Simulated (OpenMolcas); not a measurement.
SnNH2F: single-point calculation (part 3 of 3)

The same run, continued: SnNH2F; HF/def2-SVP, UHF (OpenMolcas 26.06). A bond length was changed on purpose from its optimised value.

Geometry of the input (Å):
```
N  0.0522  -0.2035  -0.2047
Sn 0.6940  -0.7527  1.6118
F  1.3220  -2.4749  0.9429
H  -0.7468  1.3693  -0.6291
H  0.1489  -0.8079  -1.0080
```

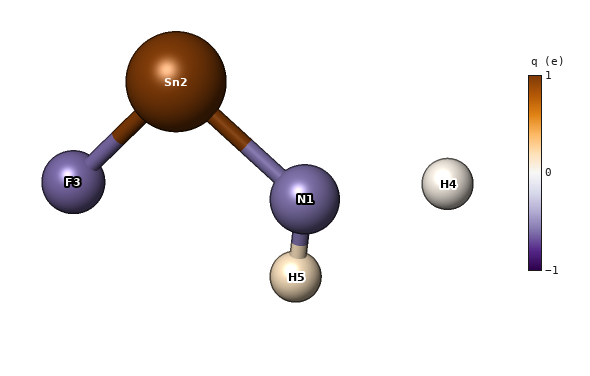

*Mulliken charges, as the colour of each atom (ball-and-stick view, seen at a tilt; atoms are numbered from 1 in the order of the input).*

By element: N −0.60, Sn +1.00, F −0.62 and H +0.05 to +0.17 e.

## Key numbers

```json
{"quantity": "outcome", "value": "converged"}
{"quantity": "total energy", "value": "−368.179744 hartree"}
{"quantity": "basis functions", "value": "64"}
{"quantity": "⟨S²⟩", "value": "0.667"}
{"quantity": "HOMO", "value": "−10.19 eV"}
{"quantity": "LUMO", "value": "0.80 eV"}
{"quantity": "dipole moment", "value": "2.41 debye"}
{"quantity": "hardware", "value": "1 thread of Arm Neoverse V1, 24 GiB of memory available, shared host"}
{"quantity": "wall time", "value": "5.1 s"}
{"quantity": "peak memory", "value": "0.4 GiB"}
```

Further notes kept with the run: spin contamination. ⟨S²⟩ is 0.67 against 0.00 for a pure state: the solution is spin-contaminated.
